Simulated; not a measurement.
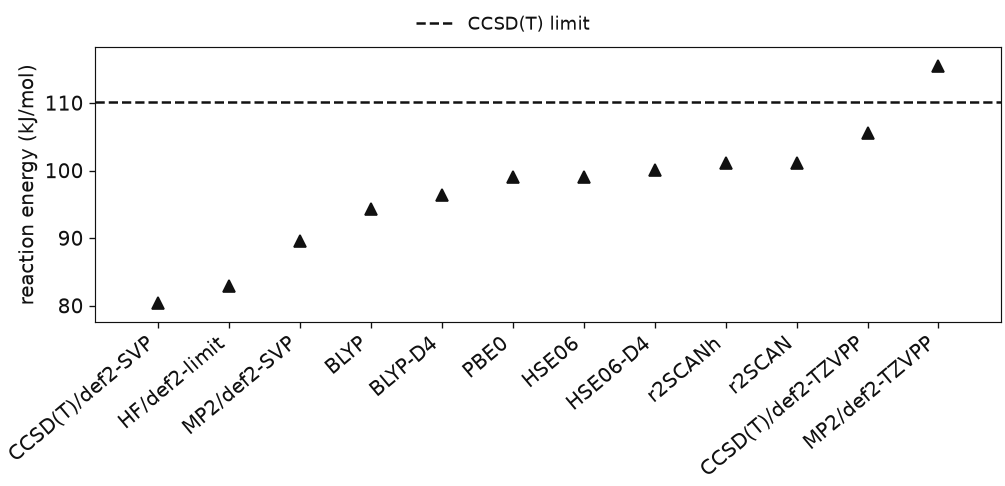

Electronic reaction energy of CH₆O₃Sn ([CH3][Sn]([OH])([OH])[OH]) + AlH₃O₃ ([OH][Al]([OH])[OH]) → CH₅AlO₃ (C[O][Al]([OH])[OH]) + SnH₄O₃ ([OH][SnH]([OH])[OH]) (SMILES in brackets) at several levels (functionals in def2-TZVPP unless a basis is named), isolated molecules at PBE0-D4 triple-zeta geometries, minima by their frequencies, no zero-point or thermal terms. The line is frozen-core CCSD(T) at the basis limit (MP2 extrapolated from triple and quadruple zeta, plus CCSD(T) less MP2 in a smaller set). No dispersion term is added to BLYP, PBE0, HSE06, r2SCANh and r2SCAN. The distance of CCSD(T)/def2-SVP, MP2/def2-SVP, CCSD(T)/def2-TZVPP and MP2/def2-TZVPP to the limit includes basis error. Core potentials past Kr. The limit lies 4.6 kJ/mol from CCSD(T)/def2-TZVPP, so the line itself is uncertain by a part of that.

What do zero-point energy and temperature add?

Answer. Zero-point change −2.7 kJ/mol; at 298.15 K and 1 bar the CCSD(T) limit plus thermal terms gives an enthalpy of reaction of 106.7 and a free energy of 104.1 kJ/mol (harmonic PBE0-D4 modes, ideal gas).

Give the values.

Answer.
```tsv
level	kJ/mol	less CCSD(T) limit
CCSD(T)/def2-SVP	80.4	−29.8
HF/def2-limit	82.9	−27.2
MP2/def2-SVP	89.5	−20.6
BLYP	94.3	−15.8
BLYP-D4	96.4	−13.7
PBE0	99.0	−11.1
HSE06	99.0	−11.1
HSE06-D4	100.1	−10.0
r2SCANh	101.1	−9.0
r2SCAN	101.2	−9.0
CCSD(T)/def2-TZVPP	105.5	−4.6
MP2/def2-TZVPP	115.5	5.3
CCSD(T) limit	110.1	0.0
```

Caveats: outer-core shells are correlated without core-valence functions, which makes the correlated values less sure; spin-orbit coupling is left out, and with Sn it can shift these values; one conformer of each flexible molecule.
